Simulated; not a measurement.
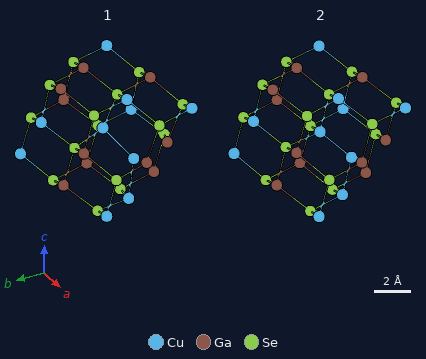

Two geometries of a defect cell of composition Cu17Ga16Se31, drawn at one scale. One is the start of a relaxation, the other its converged end. Style: ball-and-stick. Shown: the atoms within 5.8 Å of the atom that moves most (axes of the cell of the calculation, reduced to other axes (origin shifted)), from a free direction. Lengths and directions refer to the drawn axes.

Computed with DFT, PBEsol, PAW, plane waves. Set-up: plane-wave cutoff 420 eV; k-point mesh 1 × 1 × 1; mesh shifted by (0.25, 0.25, 0.25); collinear spin; atoms relaxed in a fixed cell; force threshold 0.03 eV/Å; at most 80 steps.

Q: Which of the two is the end point?

A: Structure 1 is the relaxed one. After 6 geometry steps the energy has fallen by 0.704 eV per cell of the calculation. Largest force component: 0.86 eV/Å at the start, 0.004 eV/Å at the end. A Cu atom moves most: 0.33 Å along [−2 2 3]. Largest moves by element: Cu 0.33 Å, Ga 0.33 Å, Se 0.13 Å. The cell doesn't change. Some distances before and after: Cu–Cu 2.305 → 2.477 Å, Cu–Ga 2.461 → 2.362 Å, Ga–Se 2.426 → 2.521 Å, Cu–Se 2.417 → 2.327 Å. Bond angles that change, for instance: Cu–Cu–Se 111.7° → 97.1°, Cu–Cu–Cu 111.2° → 122.9°, Cu–Se–Ga 111.0° → 100.7°. Cost: 11 s on 1 × NVIDIA GB200 with 8 threads of Arm Neoverse-V2, peak memory 2.3 GiB.
